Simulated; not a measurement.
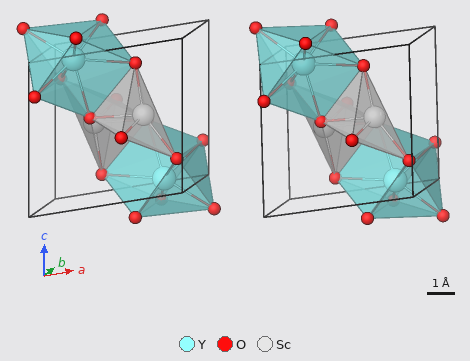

Two geometries of solid YScO3 (built on the A-type host type), drawn at one scale. One is the start of a relaxation, the other its converged end. The picture is a polyhedral view of the cell of the calculation, seen slightly off an axis.

All numbers below come from DFT, r2SCAN, plane waves, PAW. Set-up: plane-wave cutoff 500 eV; k-point mesh 4 × 6 × 4; occupations fermi dirac; smearing width 0.02 eV; no spin polarisation; cell and atoms relaxed; force threshold 0.005 eV/Å.

### Which geometry has the lower energy?

The right one is the relaxed one. The largest moves relative to the cell, 0.13 Å, are those of O atoms. Largest moves by element: O 0.13 Å, Sc 0.09 Å, Y 0.06 Å. The volume changes by −4.6 %, with a 6.145 → 5.945 Å (−3.3 %), b 3.854 → 3.815 Å (−1.0 %), c 5.958 → 5.881 Å (−1.3 %), β 78.3° → 81.2°. Near-neighbour distances that change, for instance: O–Y 2.429 → 2.348 Å, Y–Y 3.543 → 3.486 Å, O–Y 2.346 → 2.304 Å, Sc–Sc 3.206 → 3.244 Å. Bond angles that change, for instance: Y–O–Sc 157.6° → 164.2°, Y–O–Y 97.6° → 94.8°, O–Sc–O 150.2° → 152.8°. The space group stays P2_1/m (No. 11). Over 9 accepted moves (10 points after the start) the energy falls by 35.8 meV per cell of the calculation. Largest force component: 0.056 eV/Å at the start, 0.0027 eV/Å at the end. The pressure goes from −2.48 to 0.02 GPa. The SCF was repeated once at an unchanged geometry on a basis and grid sized afresh for the cell, which shifted the energy by 3.9 meV per cell of the calculation at most. Cost: 85 s on 4 threads of Arm Neoverse V2, on a shared host, peak memory 0.89 GiB.
